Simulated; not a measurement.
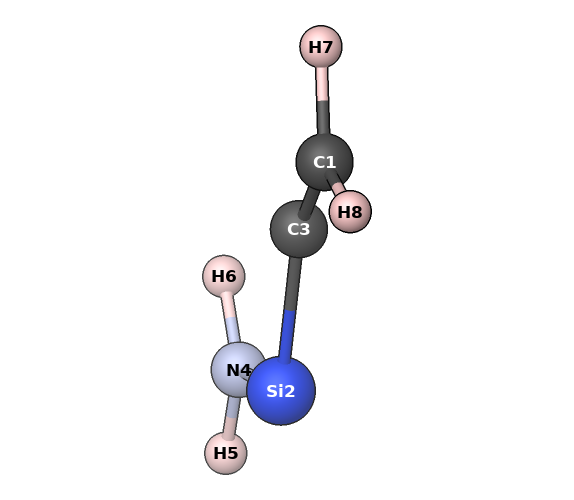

N4 lies behind Si2. The molecule seen a little off the Si2–N4 bond, Si2 in front. Distant atoms are faded towards the background colour. State: charge +1, singlet. Computed geometry: PBE-D4/def2-SVP optimisation. No frequency run is at hand to confirm it as a minimum.

What is the torsion angle C3–Si2–N4–H5? The sign is positive where the front bond must turn clockwise to cover the back bond.

180°, antiperiplanar (anti).

The run behind this (8 atoms in its input) took 11 s (wall time) on 2 threads of AMD EPYC 7R43. The host was shared with other jobs. The program was a development build.
